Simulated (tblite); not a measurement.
**Run report: Mg6H15Se6O6F3, geometry relaxation (part 1 of 2)**

- system: Mg6H15Se6O6F3
- method: GFN1-xTB geometry optimisation, gas phase (tblite 0.8.0)

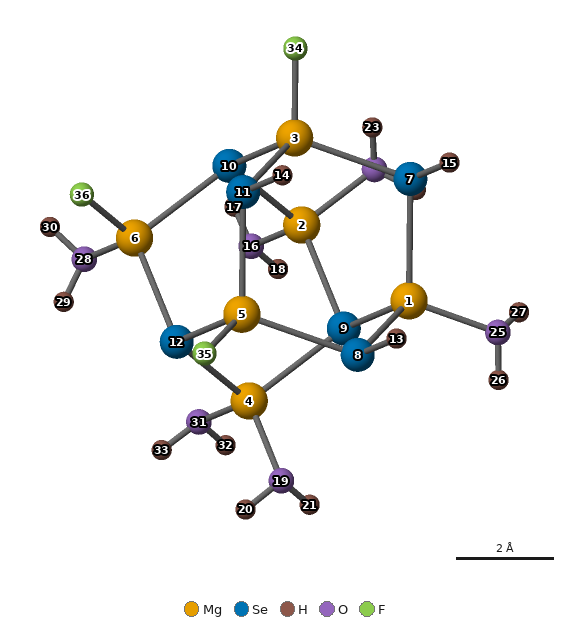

*The input geometry (ball-and-stick view, seen at a tilt; atoms are numbered from 1 in the order of the input). Sticks mark near contacts.*

Bond lengths as drawn: F–Mg 1.87 Å, H–O 0.98 to 0.99 Å, H–Se 1.53 Å, Mg–O 1.96 to 1.97 Å and Mg–Se 2.54 to 2.56 Å.

**The input**
```
{"job": {"kind": "relax", "xc": "GFN1-xTB", "basis": "xTB"}, "charge": 0, "multiplicity": 1}
Mg     0.032500     1.876300    -2.078100
Mg     2.106800     0.678400     1.317200
Mg     2.115200    -1.731100    -2.075500
Mg    -2.055600     0.680200     1.317900
Mg    -2.055900    -1.730000    -2.073100
Mg     0.024300    -2.931600     1.321500
Se     2.110100     0.677500    -2.930000
Se    -2.051500     0.678500    -2.925200
Se     0.030300     1.876000     0.473500
Se     2.107200    -1.729600     0.475500
Se     0.025500    -2.932300    -2.928800
Se    -2.057400    -1.730800     0.473900
H     -2.058300     0.676500    -4.451700
H      0.029800    -2.931700    -4.459400
H      2.107800     0.680900    -4.456500
O      2.108100     0.676400     3.290400
H      2.907700     0.217300     3.641400
H      2.108900     1.593100     3.639500
O     -3.655800     1.601500     0.673200
H     -4.475000     1.154900     0.988600
H     -3.682700     2.538800     0.987400
O      3.709400     1.601200     0.670500
H      4.270500     1.005100     0.124500
H      3.465500     2.377300     0.116400
O      0.028100     3.728600    -2.729000
H     -0.775900     4.214600    -2.412100
H      0.825600     4.217800    -2.415300
O      0.027000    -2.930500     3.285300
H     -0.892500    -2.930700     3.638500
H      0.489000    -3.728000     3.643900
O     -2.051300     0.676400     3.283000
H     -2.056800     1.597800     3.640700
H     -2.853200     0.215500     3.638600
F      3.638900    -2.611600    -2.696200
F     -3.580500    -2.608500    -2.703200
F      0.028100    -4.691900     0.697800
```

The first line tells a small driver script what to run in tblite; the rest is the geometry in Å.

Machine: 2 CPU threads, shared host.

Command:
```bash
OMP_NUM_THREADS=2 python <driver script> task.json out
```

**Log**
```
step      E/eV     max force
  0   -2080.48310    2.937
  1   -2081.18440    2.579
  2   -2081.73811    2.031
  3   -2082.37494    1.513
  4   -2082.72060    1.565
  5   -2083.08456    1.590
  6   -2083.31448    1.090
  7   -2083.48188    0.791
  8   -2083.58822    0.645
  9   -2083.65461    0.393
 10   -2083.69032    0.311
 11   -2083.72338    0.381
 12   -2083.75283    0.346
 13   -2083.77542    0.455
 14   -2083.79931    0.483
 15   -2083.83252    0.418
 16   -2083.87689    0.392
 17   -2083.91708    0.353
 18   -2083.94532    0.350
 19   -2083.97407    0.378
 20   -2084.00799    0.426
 21   -2084.03009    0.708
 22   -2084.06964    0.356
 23   -2084.09031    0.263
 24   -2084.10784    0.250
 25   -2084.12049    0.224
 26   -2084.13642    0.273
 27   -2084.14785    0.283
 28   -2084.15824    0.199
 29   -2084.16990    0.233
 30   -2084.18254    0.199
 31   -2084.19212    0.154
 32   -2084.19848    0.166
 33   -2084.20511    0.177
 34   -2084.21414    0.183
 35   -2084.22368    0.145
 36   -2084.23168    0.161
 37   -2084.23881    0.199
 38   -2084.24732    0.202
 39   -2084.25817    0.172
 40   -2084.26951    0.190
 41   -2084.27852    0.178
 42   -2084.28538    0.157
 43   -2084.29335    0.238
 44   -2084.30233    0.222
 45   -2084.31236    0.220
 46   -2084.31918    0.315
 47   -2084.32479    0.191
 48   -2084.33445    0.184
 49   -2084.35695    0.292
 50   -2084.36904    0.243
 51   -2084.38407    0.462
 52   -2084.40154    0.388
 53   -2084.42044    0.283
 54   -2084.44557    0.254
 55   -2084.45663    0.214
 56   -2084.47178    0.280
 57   -2084.48598    0.248
 58   -2084.49825    0.302
 59   -2084.50519    0.492
 60   -2084.51828    0.426
 61   -2084.53389    0.457
 62   -2084.55847    0.401
 63   -2084.58367    0.378
 64   -2084.59965    0.338
 65   -2084.61094    0.245
 66   -2084.62092    0.188
 67   -2084.63209    0.256
 68   -2084.64264    0.251
 69   -2084.65361    0.303
 70   -2084.66558    0.237
 71   -2084.67858    0.249
 72   -2084.69530    0.314
 73   -2084.71151    0.562
 74   -2084.73456    0.437
 75   -2084.75623    0.487
 76   -2084.77379    0.320
 77   -2084.78169    0.288
 78   -2084.79264    0.259
 79   -2084.81385    0.263
 80   -2084.82600    0.374
 81   -2084.84578    0.375
 82   -2084.86653    0.341
 83   -2084.88904    0.306
 84   -2084.90732    0.305
 85   -2084.92376    0.302
 86   -2084.94076    0.486
 87   -2084.96214    0.284
 88   -2084.98942    0.281
 89   -2085.00089    0.328
 90   -2085.01248    0.248
 91   -2085.02466    0.189
 92   -2085.03978    0.250
 93   -2085.05171    0.276
 94   -2085.06575    0.409
 95   -2085.07775    0.260
 96   -2085.09591    0.309
 97   -2085.10719    0.301
 98   -2085.11789    0.219
 99   -2085.12719    0.182
100   -2085.13645    0.189
101   -2085.14566    0.213
102   -2085.15376    0.175
103   -2085.16153    0.233
104   -2085.16983    0.214
105   -2085.17963    0.256
106   -2085.19059    0.176
107   -2085.20053    0.301
108   -2085.21007    0.201
109   -2085.21949    0.249
110   -2085.22979    0.304
111   -2085.23832    0.220
112   -2085.24374    0.129
113   -2085.24953    0.156
114   -2085.25502    0.186
115   -2085.26081    0.188
116   -2085.26756    0.173
117   -2085.27709    0.197
118   -2085.28472    0.264
119   -2085.29311    0.287
120   -2085.30004    0.221
121   -2085.30594    0.174
122   -2085.31372    0.254
123   -2085.32205    0.265
124   -2085.33128    0.532
125   -2085.33957    0.292
126   -2085.34611    0.249
127   -2085.34955    0.195
128   -2085.35462    0.179
129   -2085.36172    0.257
130   -2085.36590    0.284
131   -2085.37181    0.294
132   -2085.37647    0.271
133   -2085.38207    0.204
134   -2085.38816    0.214
135   -2085.39699    0.219
136   -2085.40665    0.237
137   -2085.41672    0.201
138   -2085.42559    0.236
139   -2085.43376    0.321
140   -2085.44153    0.334
141   -2085.45164    0.243
142   -2085.46258    0.174
143   -2085.46843    0.178
144   -2085.47769    0.193
145   -2085.48546    0.239
146   -2085.49200    0.189
147   -2085.49762    0.175
148   -2085.50605    0.204
149   -2085.51456    0.270
150   -2085.52304    0.215
151   -2085.53066    0.178
152   -2085.53736    0.144
153   -2085.54208    0.161
154   -2085.54742    0.191
155   -2085.55162    0.170
156   -2085.55516    0.135
157   -2085.55906    0.179
158   -2085.56412    0.114
159   -2085.56736    0.132
160   -2085.57046    0.109
161   -2085.57457    0.140
162   -2085.57933    0.161
163   -2085.58332    0.153
164   -2085.58555    0.121
165   -2085.58759    0.092
166   -2085.58921    0.087
167   -2085.59046    0.183
168   -2085.59155    0.086
169   -2085.59245    0.052
170   -2085.59318    0.062
171   -2085.59413    0.072
172   -2085.59513    0.070
173   -2085.59606    0.067
174   -2085.59684    0.049
175   -2085.59751    0.043
176   -2085.59810    0.041
177   -2085.59863    0.040
178   -2085.59907    0.036
179   -2085.59944    0.034
180   -2085.59980    0.044
181   -2085.60018    0.059
182   -2085.60052    0.054
183   -2085.60081    0.041
184   -2085.60105    0.030
185   -2085.60126    0.029
186   -2085.60149    0.024
187   -2085.60177    0.032
188   -2085.60212    0.034
189   -2085.60249    0.026
190   -2085.60280    0.031
191   -2085.60304    0.030
192   -2085.60328    0.045
193   -2085.60356    0.046
194   -2085.60383    0.037
195   -2085.60403    0.029
196   -2085.60417    0.021
197   -2085.60431    0.021
198   -2085.60454    0.030
199   -2085.60487    0.043
200   -2085.60523    0.042
201   -2085.60548    0.026
202   -2085.60564    0.024
203   -2085.60579    0.025
204   -2085.60599    0.031
205   -2085.60622    0.030
206   -2085.60643    0.026
207   -2085.60660    0.034
208   -2085.60678    0.032
209   -2085.60701    0.040
210   -2085.60729    0.035
211   -2085.60752    0.032
212   -2085.60766    0.028
213   -2085.60777    0.020
```

**Trajectory as extended XYZ (Å, eV, eV/Å), 6 of the 24 frames kept, from step=0 to step=213**
```
36
Properties=species:S:1:pos:R:3:forces:R:3 step=0 energy=-2080.48310
Mg    0.0325    1.8763   -2.0781   -0.0860  -1.5050   0.1910
Mg    2.1068    0.6784    1.3172   -1.5170  -1.6950  -1.3790
Mg    2.1152   -1.7311   -2.0755    0.0650  -0.6420  -0.0650
Mg   -2.0556    0.6802    1.3179    1.6650  -1.7460  -1.6750
Mg   -2.0559   -1.7300   -2.0731   -0.1310  -0.5850  -0.1290
Mg    0.0243   -2.9316    1.3215    0.0750   0.1910  -1.6860
Se    2.1101    0.6775   -2.9300    0.0940   0.3840  -0.9040
Se   -2.0515    0.6785   -2.9252   -0.0520   0.3710  -0.9070
Se    0.0303    1.8760    0.4735    0.0010   0.2610   0.0170
Se    2.1072   -1.7296    0.4755    0.0130   0.6360   0.2500
Se    0.0255   -2.9323   -2.9288    0.0310  -0.0270  -0.8350
Se   -2.0574   -1.7308    0.4739    0.0110   0.6380   0.3830
H    -2.0583    0.6765   -4.4517    0.1220   0.0280   1.2730
H     0.0298   -2.9317   -4.4594   -0.0100   0.1440   1.3250
H     2.1078    0.6809   -4.4565   -0.0900   0.0320   1.2900
O     2.1081    0.6764    3.2904    0.9780   0.5530   1.4280
H     2.9077    0.2173    3.6414   -0.9230   0.5580  -0.3310
H     2.1089    1.5931    3.6395    0.1030  -0.9500  -0.2110
O    -3.6558    1.6015    0.6732   -1.5060   1.2370   0.8520
H    -4.4750    1.1549    0.9886    0.7960   0.5320  -0.4910
H    -3.6827    2.5388    0.9874   -0.1560  -1.1950  -0.5030
O     3.7094    1.6012    0.6705    0.9040   0.7510  -1.0160
H     4.2705    1.0051    0.1245   -0.5680   0.5960   0.3590
H     3.4655    2.3773    0.1164    0.3690  -0.9220   0.3930
O     0.0281    3.7286   -2.7290   -0.1120   1.8790   0.5790
H    -0.7759    4.2146   -2.4121    1.1790  -0.5570  -0.4300
H     0.8256    4.2178   -2.4153   -1.0650  -0.4590  -0.3760
O     0.0270   -2.9305    3.2853   -0.4260  -0.8430   1.4970
H    -0.8925   -2.9307    3.6385    1.0860  -0.2010  -0.4100
H     0.4890   -3.7280    3.6439   -0.7090   0.8780  -0.5200
O    -2.0513    0.6764    3.2830   -1.2560   0.7800   1.7040
H    -2.0568    1.5978    3.6407   -0.0050  -1.2240  -0.3070
H    -2.8532    0.2155    3.6386    1.0960   0.6010  -0.3830
F     3.6389   -2.6116   -2.6962   -0.3840   0.4590   0.1950
F    -3.5805   -2.6085   -2.7032    0.4120   0.4290   0.2070
F     0.0281   -4.6919    0.6978   -0.0060   0.6140   0.6170
36
Properties=species:S:1:pos:R:3:forces:R:3 step=5 energy=-2083.08456
Mg    0.0191    1.6049   -2.0500    0.0470  -0.2980   0.0790
Mg    1.8254    0.4364    1.0882   -0.4930   0.8260   0.0690
Mg    2.1012   -1.8262   -2.0827   -0.3260   0.2070   0.1910
Mg   -1.7495    0.4366    1.0340    0.4840   0.8360  -0.0810
Mg   -2.0518   -1.8149   -2.0880    0.3610   0.2150   0.2460
Mg    0.0399   -2.8560    1.0275    0.0090   0.4240  -0.2990
Se    2.1444    0.7360   -2.9225    0.2900  -0.1060   0.2350
Se   -2.0804    0.7329   -2.9209   -0.3580  -0.1400   0.2020
Se    0.0348    1.9448    0.4590    0.0920   0.4990  -0.2580
Se    2.1222   -1.7025    0.4813    0.4190  -1.3450  -0.5690
Se    0.0295   -2.9407   -2.9105   -0.0240  -0.1130   0.2590
Se   -2.0670   -1.7136    0.5016   -0.3700  -1.4560  -0.5230
H    -2.0258    0.6813   -4.3678    0.1410   0.0280   0.0540
H     0.0286   -2.8973   -4.3590    0.0050   0.0950   0.0890
H     2.0814    0.6867   -4.3698   -0.1150   0.0330   0.0810
O     2.1045    0.6852    3.3730    0.2920   0.1260   0.1590
H     2.9103    0.2368    3.6650   -0.2840   0.1940  -0.0300
H     2.1446    1.5975    3.6808    0.0840  -0.2570   0.0160
O    -3.7048    1.6472    0.6894   -0.2580  -0.0630   0.3390
H    -4.5094    1.1815    0.9649    0.2940   0.3640  -0.2160
H    -3.7441    2.5627    0.9819   -0.2200  -0.1910  -0.0900
O     3.8121    1.6690    0.6832    0.0180  -0.0520  -0.4490
H     4.2536    1.0292    0.1033   -0.0260   0.1240   0.2090
H     3.4936    2.3515    0.0789    0.1030  -0.0630   0.1310
O     0.0283    3.8084   -2.7743   -0.0020   0.3550   0.2870
H    -0.7512    4.2458   -2.4074    0.2560  -0.0650  -0.1560
H     0.8011    4.2572   -2.4088   -0.2560  -0.0450  -0.1490
O     0.0455   -2.8976    3.3839   -0.1820  -0.3270   0.2800
H    -0.8821   -2.9819    3.6395    0.2450  -0.0120  -0.1110
H     0.4487   -3.7456    3.6230   -0.1060   0.2460  -0.2300
O    -2.0644    0.6926    3.3647   -0.3620   0.1030   0.1150
H    -2.0775    1.6000    3.6902   -0.0850  -0.3280   0.0580
H    -2.8562    0.2291    3.6729    0.3510   0.2840   0.0020
F     3.5825   -2.5303   -2.6652    0.2250   0.0190  -0.0920
F    -3.5202   -2.5346   -2.6711   -0.2470  -0.0250  -0.1110
F     0.0268   -4.5903    0.8170   -0.0050  -0.0920   0.2620
```

Run time: the GFN1-xTB geometry optimisation behind this (36 atoms in its input) took 13 s (wall time) on 2 threads of Arm Neoverse N1, with a peak memory of 0.17 GiB. The machine was shared, so the time is rough.
